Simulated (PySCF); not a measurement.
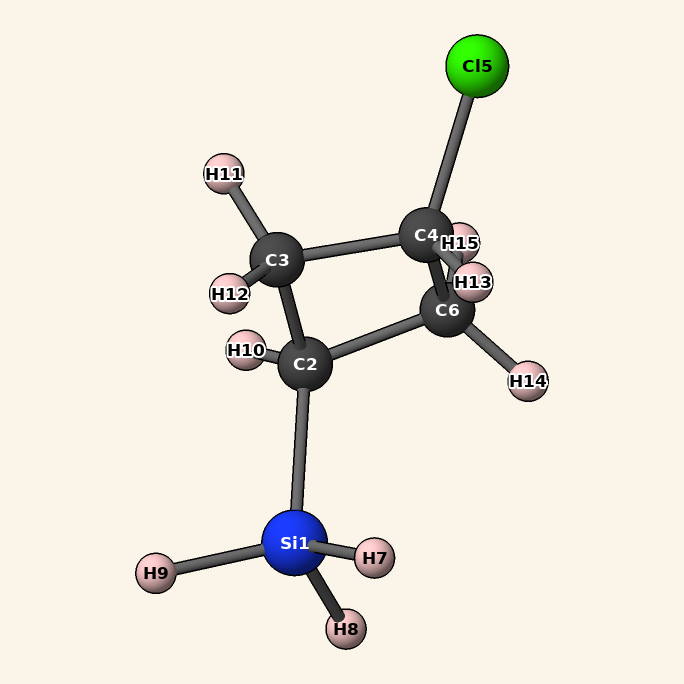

The questions are on isotropic NMR shieldings of the C atoms. The geometry was computed by an optimisation with GFN2-xTB. No frequency run is at hand to confirm it as a minimum. Properties computed with GIAO PBE0/pcSseg-1 NMR shielding, non-relativistic, gas phase (PySCF 2.14.0).

Q: Which C atom is the most shielded (lowest chemical shift)?

A: C2 (178.9 ppm).

Q: Which C atom is the least shielded (highest chemical shift)?

A: C4 (131.1 ppm).

Q: How wide is the range of C shifts?

A: 47.8 ppm.

List the isotropic NMR shieldings of the C atoms.

| atom | σ (ppm) |
| --- | --- |
| C2 | 178.9 |
| C3 | 148.4 |
| C4 | 131.1 |
| C6 | 148.5 |

The geometry is semi-empirical. Around Si such bond lengths and angles can be off by a tenth of an ångström or more and by several degrees, and values that hang on the shape move with them.

The PBE0/pcSseg-1 NMR shielding run behind this (15 atoms in its input) took 47 s on one thread of Arm Neoverse N1, with a peak memory of 0.74 GiB. The host was shared, so the time is rough.
